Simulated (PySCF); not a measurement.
**SiF$_{4}$: geometry relaxation**

SiF$_{4}$, computed with PBE0-D3(BJ)/def2-SVP geometry optimisation, gas phase (PySCF 2.14.0).

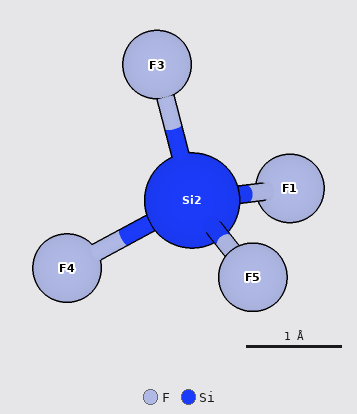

The starting structure (ball-and-stick view, seen at a tilt; atoms are numbered from 1 in the order of the input). Bond lengths as drawn: F–Si 1.54 to 1.57 Å.

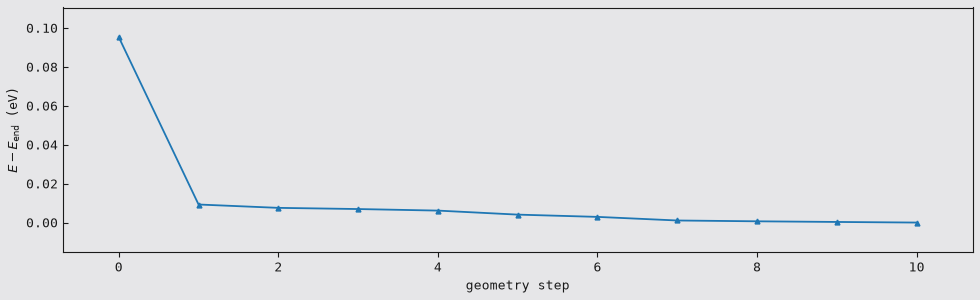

Progress of the relaxation, step by step (steps are counted from 0).

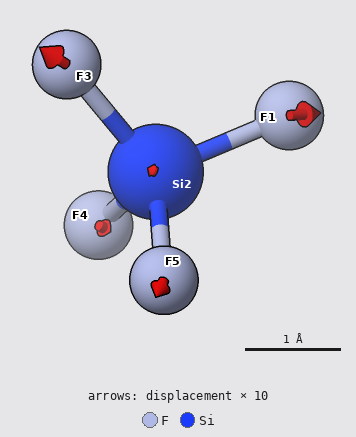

The starting structure with the displacements as red arrows, magnified 10 times (ball-and-stick view, seen at a tilt). The two geometries are laid on each other by the best rigid fit. After 10 geometry steps the energy has fallen by 0.095 eV. The largest force component goes from 1.7 to 0.0073 eV/Å. The atom that moves furthest after the best rigid fit is F1 (0.045 Å). By element the largest moves are F 0.045 Å, Si 0.011 Å. Among the contacts that change: F1–Si2 1.542 → 1.586 Å, Si2–F3 1.557 → 1.586 Å, Si2–F4 1.575 → 1.586 Å. Among the angles that change: F1–Si2–F4 111.5° → 109.5°. (Atoms are counted from 1 in the order of the input.)

The input that produced these results follows, with the program's output.

Input file:
```
{"job": {"xc": "PBE0", "basis": "def2-SVP", "d3": "d3bj", "grid": 1, "shake": 0.01, "kind": "geom"}, "charge": 0, "multiplicity": 1}
F     -1.234910    -0.053180    -0.932600
Si    -0.003890    -0.003890    -0.005640
F      1.269990    -0.259880    -0.863970
F      0.140160     1.403050     0.686350
F     -0.137790    -1.120060     1.077970
```

The first line tells a small driver script what to run in PySCF; the rest is the geometry in Å.

Command:
```bash
OMP_NUM_THREADS=1 python <driver script> task.json out
```

Log:
```
step   0  E = -688.20164458  max force = 0.033930
step   1  E = -688.20480567  max force = 0.004297
step   2  E = -688.20486908  max force = 0.001413
step   3  E = -688.20489146  max force = 0.000328
step   4  E = -688.20492081  max force = 0.001578
step   5  E = -688.20499679  max force = 0.004415
step   6  E = -688.20503962  max force = 0.003207
step   7  E = -688.20510762  max force = 0.000627
step   8  E = -688.20512320  max force = 0.001413
step   9  E = -688.20513536  max force = 0.000558
step  10  E = -688.20514680  max force = 0.000141
optimisation converged
```

Trajectory as extended XYZ (Å, eV, eV/Å), 11 frames, from step=0 to step=10:
```
5
Properties=species:S:1:pos:R:3:forces:R:3 step=0 energy=-18726.92061
F    -1.2349   -0.0532   -0.9326   -1.7448   0.0760  -1.1587
Si   -0.0039   -0.0039   -0.0056    0.7494   0.4424   0.7704
F     1.2700   -0.2599   -0.8640    1.1792  -0.2541  -0.7308
F     0.1402    1.4030    0.6864   -0.0722   0.4992   0.2628
F    -0.1378   -1.1201    1.0780   -0.1117  -0.7635   0.8563
5
Properties=species:S:1:pos:R:3:forces:R:3 step=1 energy=-18727.00663
F    -1.2813   -0.0007   -0.9316    0.2210  -0.0385   0.1147
Si    0.0065    0.0253    0.0045   -0.1800  -0.0632  -0.1271
F     1.3098   -0.2510   -0.8611   -0.1169   0.0250   0.0606
F     0.1045    1.4502    0.6918    0.0740   0.0510   0.0207
F    -0.1310   -1.0901    1.1260    0.0020   0.0256  -0.0689
5
Properties=species:S:1:pos:R:3:forces:R:3 step=2 energy=-18727.00835
F    -1.2777    0.0004   -0.9325    0.0727  -0.0016   0.0551
Si    0.0032    0.0273    0.0064   -0.0719  -0.0247  -0.0564
F     1.3019   -0.2541   -0.8603   -0.0150   0.0074   0.0070
F     0.1180    1.4521    0.6938    0.0285   0.0036   0.0048
F    -0.1369   -1.0919    1.1221   -0.0143   0.0152  -0.0105
5
Properties=species:S:1:pos:R:3:forces:R:3 step=3 energy=-18727.00896
F    -1.2774    0.0077   -0.9304   -0.0169   0.0106   0.0003
Si    0.0019    0.0274    0.0064    0.0052   0.0039   0.0026
F     1.2970   -0.2616   -0.8618    0.0165  -0.0104  -0.0115
F     0.1336    1.4509    0.6942    0.0084  -0.0042  -0.0025
F    -0.1466   -1.0907    1.1213   -0.0133   0.0000   0.0111
5
Properties=species:S:1:pos:R:3:forces:R:3 step=4 energy=-18727.00976
F    -1.2792    0.0226   -0.9262   -0.0811   0.0190  -0.0445
Si    0.0011    0.0273    0.0060    0.0676   0.0245   0.0521
F     1.2901   -0.2789   -0.8649    0.0269  -0.0268  -0.0184
F     0.1588    1.4494    0.6921   -0.0060  -0.0074  -0.0112
F    -0.1625   -1.0865    1.1226   -0.0073  -0.0093   0.0221
5
Properties=species:S:1:pos:R:3:forces:R:3 step=5 energy=-18727.01183
F    -1.2866    0.0816   -0.9097   -0.2270   0.0471  -0.1548
Si   -0.0005    0.0273    0.0052    0.2189   0.0624   0.1648
F     1.2608   -0.3550   -0.8756    0.0388  -0.0650  -0.0253
F     0.2559    1.4432    0.6758   -0.0516  -0.0186  -0.0292
F    -0.2211   -1.0633    1.1339    0.0209  -0.0258   0.0444
5
Properties=species:S:1:pos:R:3:forces:R:3 step=6 energy=-18727.01299
F    -1.2885    0.0858   -0.9091   -0.1643   0.0338  -0.1136
Si    0.0001    0.0273    0.0051    0.1649   0.0453   0.1239
F     1.2587   -0.3658   -0.8754    0.0231  -0.0515  -0.0160
F     0.2604    1.4448    0.6702   -0.0392  -0.0091  -0.0266
F    -0.2222   -1.0582    1.1388    0.0156  -0.0186   0.0323
5
Properties=species:S:1:pos:R:3:forces:R:3 step=7 energy=-18727.01485
F    -1.2968    0.1250   -0.9005    0.0323  -0.0137   0.0096
Si    0.0024    0.0276    0.0057   -0.0174  -0.0130  -0.0175
F     1.2316   -0.4552   -0.8739   -0.0160   0.0159   0.0146
F     0.3226    1.4523    0.6253   -0.0065   0.0052  -0.0060
F    -0.2514   -1.0159    1.1731    0.0077   0.0056  -0.0007
5
Properties=species:S:1:pos:R:3:forces:R:3 step=8 energy=-18727.01527
F    -1.2929    0.0857   -0.9103    0.0726  -0.0231   0.0540
Si    0.0030    0.0274    0.0064   -0.0723  -0.0206  -0.0532
F     1.2532   -0.4095   -0.8674   -0.0115   0.0103   0.0137
F     0.2646    1.4605    0.6333    0.0195   0.0143  -0.0045
F    -0.2196   -1.0303    1.1677   -0.0083   0.0190  -0.0099
5
Properties=species:S:1:pos:R:3:forces:R:3 step=9 energy=-18727.01560
F    -1.2930    0.0885   -0.9087    0.0287  -0.0126   0.0204
Si    0.0024    0.0274    0.0061   -0.0277  -0.0070  -0.0207
F     1.2496   -0.4193   -0.8667   -0.0035   0.0026   0.0071
F     0.2765    1.4610    0.6271    0.0047   0.0079  -0.0065
F    -0.2271   -1.0237    1.1717   -0.0022   0.0091  -0.0003
5
Properties=species:S:1:pos:R:3:forces:R:3 step=10 energy=-18727.01591
F    -1.2924    0.0783   -0.9091   -0.0021  -0.0040  -0.0032
Si    0.0021    0.0274    0.0059    0.0021   0.0027   0.0011
F     1.2493   -0.4302   -0.8606    0.0029  -0.0010  -0.0002
F     0.2791    1.4678    0.6100   -0.0040   0.0017  -0.0050
F    -0.2297   -1.0095    1.1834    0.0011   0.0006   0.0073
```

Results in brief:

```csv
quantity,value
outcome,converged
total energy,−688.205147 hartree
dipole moment,0.01 D
point group,Td
hardware,"1 CPU thread, shared host"
wall time,29 s
peak memory,0.32 GiB
```

Hardware: one thread of Arm Neoverse N1. The machine was shared with other jobs.
